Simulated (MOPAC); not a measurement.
Run report: C₂H₆SSn, optimise calculation

- system: C₂H₆SSn, SMILES C1[CH2][SnH2][S]1
- method: PM6-ORG, closed shell, dispersion built in, in an applied electric field, COSMO solvent hexane (MOPAC 23.2.5)

The geometry comes from this level: GFN2-xTB.

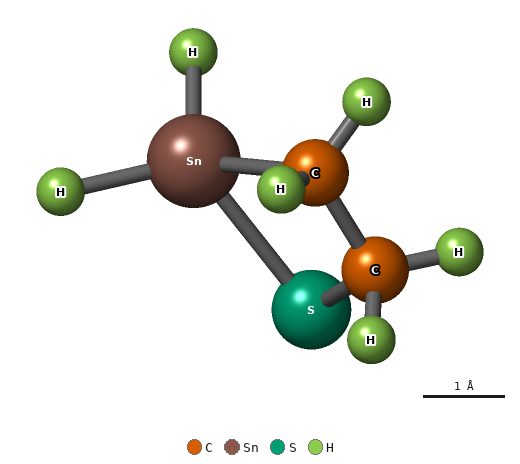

The structure as given in the input (ball-and-stick view, seen at a tilt). Sticks mark near contacts.

## The input (mol.mop)
```
pm6-org field=(-0.2,1.0,0.05) eps=1.88 itry=89 gnorm=0.05 cycles=30 shift=5 aux(precision=6) threads=1
C2H6SSn

C -1.095550 1 0.410220 1 -0.622610 1
C -0.303290 1 -0.839840 1 -0.246360 1
Sn 1.318540 1 0.206350 1 0.807330 1
S -0.195880 1 1.900220 1 -0.010470 1
H -1.202120 1 0.520280 1 -1.698110 1
H -2.082120 1 0.422390 1 -0.167970 1
H -0.874510 1 -1.515620 1 0.386070 1
H 0.037380 1 -1.389930 1 -1.120870 1
H 1.487530 1 0.070600 1 2.511120 1
H 2.910040 1 0.215350 1 0.161870 1
```

Run on 1 thread of Arm Neoverse N1, 98 GiB of memory available, shared host.

Launch command:
```bash
mopac mol.mop
```

## Output
```
MOPAC v23.2.5
PM6-ORG CALCULATION RESULTS

 *  PM6-ORG    - The PM6-ORG Hamiltonian to be used
 *  FIELD      - AN EXTERNAL ELECTRIC FIELD IS TO BE USED
 *  EPS=1.88   - USE COSMO IMPLICIT SOLVATION MODEL
 *  THREADS=1  - MULTI-THREADING NOT USED
 *  CYCLES=    - DO A MAXIMUM OF 30 STEPS
 *  GNORM      - EXIT WHEN GRADIENT NORM DROPS BELOW 0.050
 *  SHIFT      - A DAMPING FACTOR OF    5.00 DEFINED
 *  ITRY=      - DO A MAXIMUM OF    89 ITERATIONS FOR SCF
 *  AUX        - OUTPUT AUXILIARY INFORMATION
pm6-org field=(-0.2,1.0,0.05) eps=1.88 itry=89 gnorm=0.05 cycles=30 shift=5 aux(precision=6) threads=1
 C2H6SSn

   ATOM   CHEMICAL          X               Y               Z
  NUMBER   SYMBOL      (ANGSTROMS)     (ANGSTROMS)     (ANGSTROMS)

     1       C         -1.09555000  *   0.41022000  *  -0.62261000  *
     2       C         -0.30329000  *  -0.83984000  *  -0.24636000  *
     3      Sn          1.31854000  *   0.20635000  *   0.80733000  *
     4       S         -0.19588000  *   1.90022000  *  -0.01047000  *
     5       H         -1.20212000  *   0.52028000  *  -1.69811000  *
     6       H         -2.08212000  *   0.42239000  *  -0.16797000  *
     7       H         -0.87451000  *  -1.51562000  *   0.38607000  *
     8       H          0.03738000  *  -1.38993000  *  -1.12087000  *
     9       H          1.48753000  *   0.07060000  *   2.51112000  *
    10       H          2.91004000  *   0.21535000  *   0.16187000  *

          CARTESIAN COORDINATES

    NO.       ATOM           X           Y           Z

     1         C         -1.0956      0.4102     -0.6226
     2         C         -0.3033     -0.8398     -0.2464
     3        Sn          1.3185      0.2064      0.8073
     4         S         -0.1959      1.9002     -0.0105
     5         H         -1.2021      0.5203     -1.6981
     6         H         -2.0821      0.4224     -0.1680
     7         H         -0.8745     -1.5156      0.3861
     8         H          0.0374     -1.3899     -1.1209
     9         H          1.4875      0.0706      2.5111
    10         H          2.9100      0.2154      0.1619

          DATA ARE NOT AVAILABLE FOR ELEMENT NO. 50

          Parameters for some elements are missing

           Empirical Formula: C2 H6 Sn S  =    10 atoms

 *                                                                            *
 *     Error and normal termination messages reported in this calculation     *
 *                                                                            *
 * Parameters for some elements are missing                                   *
 * JOB ENDED NORMALLY                                                         *
 *                                                                            *

 TOTAL JOB TIME:             0.00 SECONDS

 == MOPAC DONE ==
```

## Outcome

- outcome: refused by the program

## What went wrong

Some settings of this run were drawn to be unusual or wrong. The program refused the input: “Parameters for some elements are missing”
